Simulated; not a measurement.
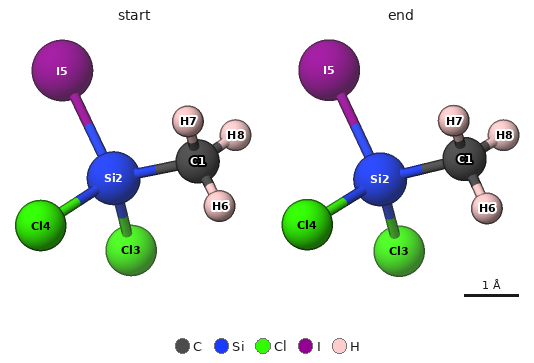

The structure of CH₃Cl₂ISi (coarse preliminary run) before (left) and after (right) a relaxation, at one scale.

Style: ball-and-stick. Shown at a tilt.

The start comes from a force field.

All numbers below come from RKS PBE-D4/def2-SVP.

Input
```yaml
crystal:
  periodic: [false, false, false]
  atoms:
    - {symbol: C, position_ang: [-0.679000, -0.341700, 0.720600]}
    - {symbol: Si, position_ang: [0.528200, 0.154400, -0.550500]}
    - {symbol: Cl, position_ang: [2.230300, -0.881700, -0.241600]}
    - {symbol: Cl, position_ang: [-0.026700, -0.380000, -2.419400]}
    - {symbol: I, position_ang: [0.982300, 2.548300, -0.511600]}
    - {symbol: H, position_ang: [-0.938200, -1.355200, 0.693100]}
    - {symbol: H, position_ang: [-1.648400, 0.225300, 0.539600]}
    - {symbol: H, position_ang: [-0.356400, -0.026600, 1.714000]}
basis:
  gaussian: {orbitals: def2-SVP}
hamiltonian: {xc: pbe, dispersion: d4}
relax: {f_tol: 0.03, max_steps: 200}
```

### Summarise the run.

The atom that moves furthest after the best rigid fit is Cl3 (0.10 Å). Largest moves by element: Cl 0.10 Å, C 0.06 Å, H 0.05 Å, Si 0.03 Å, I 0.02 Å. Near-neighbour distances that change, for instance: C1–H6 1.046 → 1.109 Å, Si2–Cl3 2.016 → 2.073 Å, C1–Si2 1.822 → 1.866 Å, C1–H7 1.138 → 1.108 Å. Bond angles that change, for instance: Si2–C1–H6 114.2° → 109.8°, H7–C1–H8 104.7° → 109.0°, Cl3–Si2–Cl4 103.7° → 108.0°. Over 4 geometry steps the energy falls by 0.226 eV. The largest force component goes from 2.7 to 0.024 eV/Å.

Cost: a run of the calculation behind this (8 atoms in its input) took 4.9 s of wall time on 4 threads of Intel Xeon Platinum 8581C. The command was `dft run in.yaml --threads 4 --pin off --events-out ev --progress --plain --max-ram 10444MiB`. The host was shared, and the program was a development build.
